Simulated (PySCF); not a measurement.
Run report: CHP, geometry relaxation

CHP (methylidynephosphane), computed with MP2/6-31+G*, RHF (PySCF 2.14.0).

The geometry comes from this level: GFN2-xTB.

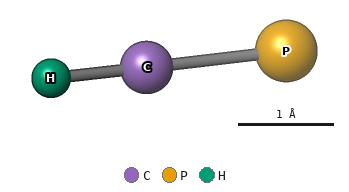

Figure 1. The input geometry (ball-and-stick view, seen at a tilt). Bond lengths as drawn: C–H 1.06 Å and C–P 1.55 Å.

### The input (input.py)
```python
from pyscf import gto, scf, mp
from pyscf.geomopt.geometric_solver import kernel as optimise

mol = gto.Mole()
mol.atom = '''
C     -0.137100     0.059840    -0.066440
P      1.149220    -0.512680     0.574210
H     -1.012120     0.452840    -0.507770
'''
mol.verbose = 3
mol.spin = 0
mol.max_memory = 1860
mol.basis = '6-31+g*'
mol.charge = 0
mol.build()

mf = scf.RHF(mol)
mf.conv_tol = 1e-10
mf.kernel()
if not mf.converged:
    mf = mf.newton().run(mf.mo_coeff, mf.mo_occ)
pt = mp.MP2(mf, frozen=6).run()
converged, mol_eq = optimise(pt, maxsteps=60, convergence_set='GAU_TIGHT')
print('converged:', converged)
print(mol_eq.tostring())

mf.reset(mol_eq)
mol = mol_eq
mf.kernel()
if not mf.converged:
    mf = mf.newton().run(mf.mo_coeff, mf.mo_occ)
pt = mp.MP2(mf, frozen=6).run()
e_final = pt.e_tot
print('E = %.10f Eh' % e_final)
```

Machine: 1 thread of Arm Neoverse V1, 24 GiB of memory available, shared host.

Launch command:
```bash
OMP_NUM_THREADS=1 python input.py
```

### Log
```
converged SCF energy = -379.105906463579
E(RMP2) = -379.345293925452  E_corr = -0.239387461872903
E(SCS-RMP2) = -379.341360274893  E_corr = -0.235453811313605

#|     Arguments passed to driver run_optimizer():      |#
convergence_set           GAU_TIGHT
customengine              <pyscf.geomopt.geometric_solver.PySCFEngine object>
maxiter                   60
----------------------------------------------------------
Custom engine selected.
Bonds will be generated from interatomic distances less than 1.20 times sum of covalent radii
9 internal coordinates being used (instead of 9 Cartesians)
Internal coordinate system (atoms numbered from 1):
Distance 1-2
Distance 1-3
LinearAngleX 2-1-3
LinearAngleY 2-1-3
Translation-X 1-3
Translation-Y 1-3
Translation-Z 1-3
Rotation-A 1-3
Rotation-B 1-3
Rotation-C 1-3
<class 'geometric.internal.Distance'> : 2
<class 'geometric.internal.LinearAngle'> : 2
<class 'geometric.internal.TranslationX'> : 1
<class 'geometric.internal.TranslationY'> : 1
<class 'geometric.internal.TranslationZ'> : 1
<class 'geometric.internal.RotationA'> : 1
<class 'geometric.internal.RotationB'> : 1
<class 'geometric.internal.RotationC'> : 1
> ===== Optimization Info: ====
> Job type: Energy minimization
> Maximum number of optimization cycles: 60
> Initial / maximum trust radius (Angstrom): 0.100 / 0.300
> Convergence Criteria:
> Will converge when all 5 criteria are reached:
>  |Delta-E| < 1.00e-06
>  RMS-Grad  < 1.00e-05
>  Max-Grad  < 1.50e-05
>  RMS-Disp  < 4.00e-05
>  Max-Disp  < 6.00e-05
> === End Optimization Info ===

Geometry optimization cycle 1
Cartesian coordinates (Angstrom)
 Atom        New coordinates             dX        dY        dZ
   C  -0.137100   0.059840  -0.066440    0.000000 -0.000000  0.000000
   P   1.149220  -0.512680   0.574210    0.000000  0.000000  0.000000
   H  -1.012120   0.452840  -0.507770    0.000000  0.000000  0.000000

WARN: Mole.unit (angstrom) is changed to Bohr

converged SCF energy = -379.105906463579
E(RMP2_Scanner) = -379.345293926168  E_corr = -0.239387462589248
E(SCS-RMP2_Scanner) = -379.341360275909  E_corr = -0.235453812330897
--------------- RMP2_Scanner gradients ---------------
         x                y                z
0 C     0.0005101767    -0.0003395149     0.0004295206
1 P    -0.0144239466     0.0064882026    -0.0072904475
2 H     0.0139137699    -0.0061486877     0.0068609269
----------------------------------------------
cycle 1: E = -379.345293926  dE = -379.345  norm(grad) = 0.0241315
Step    0 : Gradient = 1.393e-02/1.742e-02 (rms/max) Energy = -379.3452939262
Hessian Eigenvalues: 5.00000e-02 5.00000e-02 5.00000e-02 ... 1.60000e-01 3.90733e-01 6.30335e-01

Geometry optimization cycle 2
Cartesian coordinates (Angstrom)
 Atom        New coordinates             dX        dY        dZ
   C  -0.134465   0.059166  -0.065906    0.002635 -0.000674  0.000534
   P   1.163396  -0.519219   0.581629    0.014176 -0.006539  0.007419
   H  -1.028931   0.460053  -0.515723   -0.016811  0.007213 -0.007953
converged SCF energy = -379.104453699652
E(RMP2_Scanner) = -379.345881986409  E_corr = -0.241428286756462
E(SCS-RMP2_Scanner) = -379.341900582531  E_corr = -0.23744688287859
--------------- RMP2_Scanner gradients ---------------
         x                y                z
0 C     0.0023490917    -0.0011477439     0.0013294163
1 P    -0.0014902279     0.0007043903    -0.0008063521
2 H    -0.0008588638     0.0004433536    -0.0005230642
----------------------------------------------
cycle 2: E = -379.345881986  dE = -0.00058806  norm(grad) = 0.00363013
Step    1 : Displace = 1.532e-02/1.995e-02 (rms/max) Trust = 1.000e-01 (=) Grad = 2.096e-03/2.933e-03 (rms/max) E (change) = -379.3458819864 (-5.881e-04) Quality = 0.985
Hessian Eigenvalues: 5.00000e-02 5.00000e-02 5.00000e-02 ... 1.59972e-01 4.22615e-01 5.81113e-01

Geometry optimization cycle 3
Cartesian coordinates (Angstrom)
 Atom        New coordinates             dX        dY        dZ
   C  -0.135020   0.059731  -0.066679   -0.000555  0.000565 -0.000773
   P   1.163836  -0.519544   0.582049    0.000440 -0.000325  0.000420
   H  -1.028816   0.459813  -0.515370    0.000115 -0.000241  0.000353
converged SCF energy = -379.104300410152
E(RMP2_Scanner) = -379.345886614498  E_corr = -0.241586204346117
E(SCS-RMP2_Scanner) = -379.341896848684  E_corr = -0.237596438532263
--------------- RMP2_Scanner gradients ---------------
         x                y                z
0 C     0.0000819296    -0.0000997403     0.0001395297
1 P    -0.0000520109     0.0000489497    -0.0000661592
2 H    -0.0000299187     0.0000507907    -0.0000733705
----------------------------------------------
cycle 3: E = -379.345886614  dE = -4.62809e-06  norm(grad) = 0.000233378
Step    2 : Displace = 7.951e-04/1.107e-03 (rms/max) Trust = 1.414e-01 (+) Grad = 1.347e-04/1.901e-04 (rms/max) E (change) = -379.3458866145 (-4.628e-06) Quality = 1.066
Hessian Eigenvalues: 5.00000e-02 5.00000e-02 5.00000e-02 ... 1.59972e-01 4.14758e-01 5.71610e-01

Geometry optimization cycle 4
Cartesian coordinates (Angstrom)
 Atom        New coordinates             dX        dY        dZ
   C  -0.134894   0.059893  -0.066956    0.000126  0.000162 -0.000277
   P   1.163789  -0.519612   0.582164   -0.000048 -0.000068  0.000115
   H  -1.028895   0.459719  -0.515208   -0.000079 -0.000094  0.000162
converged SCF energy = -379.104291129329
E(RMP2_Scanner) = -379.345886747608  E_corr = -0.241595618278816
E(SCS-RMP2_Scanner) = -379.341896441283  E_corr = -0.237605311953419
--------------- RMP2_Scanner gradients ---------------
         x                y                z
0 C    -0.0000566301    -0.0000135997     0.0000323412
1 P     0.0000299720     0.0000025077    -0.0000097991
2 H     0.0000266581     0.0000110920    -0.0000225421
----------------------------------------------
cycle 4: E = -379.345886748  dE = -1.3311e-07  norm(grad) = 8.23428e-05
Step    3 : Displace = 2.449e-04/3.445e-04 (rms/max) Trust = 2.000e-01 (+) Grad = 4.754e-05/6.662e-05 (rms/max) E (change) = -379.3458867476 (-1.331e-07) Quality = 2.098
Hessian Eigenvalues: 4.99996e-02 5.00000e-02 5.00000e-02 ... 1.59972e-01 4.42816e-01 6.91969e-01

Geometry optimization cycle 5
Cartesian coordinates (Angstrom)
 Atom        New coordinates             dX        dY        dZ
   C  -0.134673   0.060068  -0.067272    0.000220  0.000175 -0.000316
   P   1.163697  -0.519683   0.582293   -0.000092 -0.000071  0.000129
   H  -1.029023   0.459615  -0.515022   -0.000129 -0.000104  0.000187
converged SCF energy = -379.104289744067
E(RMP2_Scanner) = -379.345886667954  E_corr = -0.241596923886727
E(SCS-RMP2_Scanner) = -379.341896267713  E_corr = -0.237606523646102
--------------- RMP2_Scanner gradients ---------------
         x                y                z
0 C    -0.0000605084     0.0000184356    -0.0000168803
1 P     0.0000350953    -0.0000121393     0.0000120477
2 H     0.0000254132    -0.0000062963     0.0000048326
----------------------------------------------
cycle 5: E = -379.345886668  dE = 7.96539e-08  norm(grad) = 8.07409e-05
Step    4 : Displace = 3.009e-04/4.232e-04 (rms/max) Trust = 2.828e-01 (+) Grad = 4.662e-05/6.547e-05 (rms/max) E (change) = -379.3458866680 (+7.965e-08) Quality = -2.214
Not rejecting step - energy change meets convergence criteria
Hessian Eigenvalues: 4.99945e-02 5.00000e-02 5.00000e-02 ... 1.59972e-01 4.43904e-01 6.90454e-01

Geometry optimization cycle 6
Cartesian coordinates (Angstrom)
 Atom        New coordinates             dX        dY        dZ
   C  -0.134596   0.060108  -0.067350    0.000077  0.000040 -0.000078
   P   1.163661  -0.519699   0.582325   -0.000035 -0.000016  0.000032
   H  -1.029065   0.459591  -0.514975   -0.000042 -0.000024  0.000046
converged SCF energy = -379.104292305891
E(RMP2_Scanner) = -379.345886711866  E_corr = -0.241594405974352
E(SCS-RMP2_Scanner) = -379.341896448525  E_corr = -0.237604142633439
--------------- RMP2_Scanner gradients ---------------
         x                y                z
0 C    -0.0000148423     0.0000064202    -0.0000071020
1 P     0.0000082018    -0.0000036195     0.0000040365
2 H     0.0000066404    -0.0000028007     0.0000030656
----------------------------------------------
cycle 6: E = -379.345886712  dE = -4.39117e-08  norm(grad) = 2.16783e-05
Step    5 : Displace = 8.264e-05/1.162e-04 (rms/max) Trust = 1.505e-04 (-) Grad = 1.252e-05/1.766e-05 (rms/max) E (change) = -379.3458867119 (-4.391e-08) Quality = 11.782
Hessian Eigenvalues: 5.00000e-02 5.00000e-02 5.00000e-02 ... 1.59972e-01 4.25998e-01 5.96605e-01

Geometry optimization cycle 7
Cartesian coordinates (Angstrom)
 Atom        New coordinates             dX        dY        dZ
   C  -0.134589   0.060108  -0.067350    0.000007 -0.000001 -0.000001
   P   1.163660  -0.519698   0.582323   -0.000002  0.000001 -0.000002
   H  -1.029071   0.459590  -0.514973   -0.000006 -0.000001  0.000002
converged SCF energy = -379.104293075215
E(RMP2_Scanner) = -379.345886785278  E_corr = -0.24159371006262
E(SCS-RMP2_Scanner) = -379.341896568463  E_corr = -0.237603493248098
--------------- RMP2_Scanner gradients ---------------
         x                y                z
0 C    -0.0000014547     0.0000005891    -0.0000006334
1 P     0.0000004611    -0.0000001735     0.0000001801
2 H     0.0000009935    -0.0000004156     0.0000004533
----------------------------------------------
cycle 7: E = -379.345886785  dE = -7.3412e-08  norm(grad) = 2.1224e-06
```

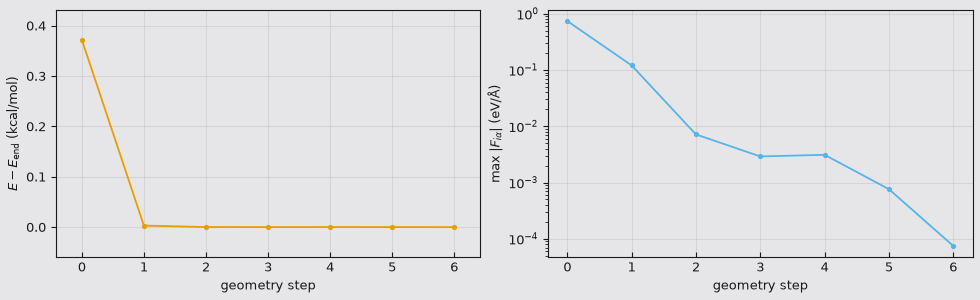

Figure 2. Progress of the relaxation, step by step (steps are counted from 0).

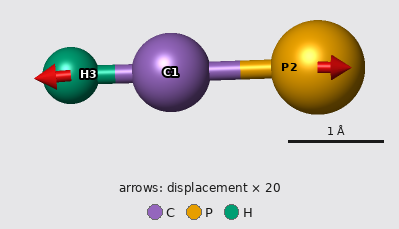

Figure 3. The starting structure with the displacements as red arrows, magnified 20 times (ball-and-stick view, seen at a tilt). The two geometries are laid on each other by the best rigid fit. After 6 geometry steps the energy has fallen by 0.37 kcal/mol. Largest force component: 0.74 eV/Å at the start, under 0.0001 eV/Å at the end. The largest move after the best rigid fit is that of H3, 0.020 Å. By element the largest moves are H 0.020 Å, P 0.018 Å, C 0.003 Å. Among the contacts that change: C1–H3 1.056 → 1.077 Å, C1–P2 1.547 → 1.563 Å. (Atoms are counted from 1 in the order of the input.)

```
Step    6 : Displace = 5.363e-06/7.552e-06 (rms/max) Trust = 2.128e-04 (+) Grad = 1.225e-06/1.692e-06 (rms/max) E (change) = -379.3458867853 (-7.341e-08) Quality = 484.453
Hessian Eigenvalues: 5.00000e-02 5.00000e-02 5.00000e-02 ... 1.59972e-01 4.25998e-01 5.96605e-01
Converged! =D

converged: True
C          -0.13458906        0.06010751       -0.06735035
P           1.16365970       -0.51969770        0.58232345
H          -1.02907064        0.45959020       -0.51497309
converged SCF energy = -379.104293075217
E(RMP2) = -379.345886759464  E_corr = -0.24159368424693
E(SCS-RMP2) = -379.341896542234  E_corr = -0.237603467017697
E = -379.3458867595 Eh
```

### Trajectory as extended XYZ (Å, eV, eV/Å), 7 frames, from step=0 to step=6
```
3
Properties=species:S:1:pos:R:3:forces:R:3 step=0 energy=-10322.51131
C    -0.1371    0.0598   -0.0664   -0.0262   0.0175  -0.0221
P     1.1492   -0.5127    0.5742    0.7417  -0.3336   0.3749
H    -1.0121    0.4528   -0.5078   -0.7155   0.3162  -0.3528
3
Properties=species:S:1:pos:R:3:forces:R:3 step=1 energy=-10322.52732
C    -0.1345    0.0592   -0.0659   -0.1208   0.0590  -0.0684
P     1.1634   -0.5192    0.5816    0.0766  -0.0362   0.0415
H    -1.0289    0.4601   -0.5157    0.0442  -0.0228   0.0269
3
Properties=species:S:1:pos:R:3:forces:R:3 step=2 energy=-10322.52744
C    -0.1350    0.0597   -0.0667   -0.0042   0.0051  -0.0072
P     1.1638   -0.5195    0.5820    0.0027  -0.0025   0.0034
H    -1.0288    0.4598   -0.5154    0.0015  -0.0026   0.0038
3
Properties=species:S:1:pos:R:3:forces:R:3 step=3 energy=-10322.52745
C    -0.1349    0.0599   -0.0670    0.0029   0.0007  -0.0017
P     1.1638   -0.5196    0.5822   -0.0015  -0.0001   0.0005
H    -1.0289    0.4597   -0.5152   -0.0014  -0.0006   0.0012
3
Properties=species:S:1:pos:R:3:forces:R:3 step=4 energy=-10322.52744
C    -0.1347    0.0601   -0.0673    0.0031  -0.0009   0.0009
P     1.1637   -0.5197    0.5823   -0.0018   0.0006  -0.0006
H    -1.0290    0.4596   -0.5150   -0.0013   0.0003  -0.0002
3
Properties=species:S:1:pos:R:3:forces:R:3 step=5 energy=-10322.52744
C    -0.1346    0.0601   -0.0673    0.0008  -0.0003   0.0004
P     1.1637   -0.5197    0.5823   -0.0004   0.0002  -0.0002
H    -1.0291    0.4596   -0.5150   -0.0003   0.0001  -0.0002
3
Properties=species:S:1:pos:R:3:forces:R:3 step=6 energy=-10322.52745
C    -0.1346    0.0601   -0.0673    0.0001   0.0000   0.0000
P     1.1637   -0.5197    0.5823    0.0000   0.0000   0.0000
H    -1.0291    0.4596   -0.5150   -0.0001   0.0000   0.0000
```

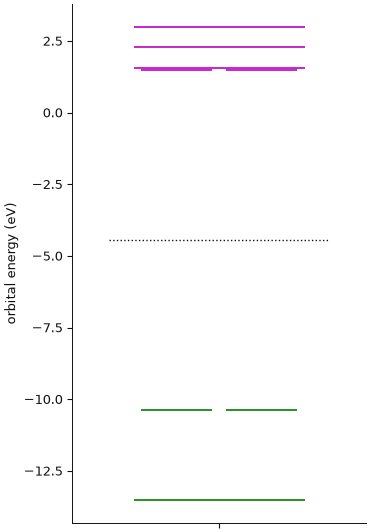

Figure 4. Orbital energies near the frontier (SCF reference); the dotted line parts filled from empty levels, and levels within 0.02 eV of each other stand side by side. Highest filled −10.37 eV, lowest empty 1.50 eV, 11.87 eV apart.

### Results in brief

| quantity | value |
| --- | --- |
| outcome | converged |
| total energy | −379.345887 hartree |
| SCF energy | −379.104293 hartree |
| correlation energy | −0.241594 hartree |
| basis functions | 42 |
| HOMO of the SCF reference | −10.37 eV |
| LUMO of the SCF reference | 1.50 eV |
| wall time | 8.4 s |
| peak memory | 0.19 GiB |
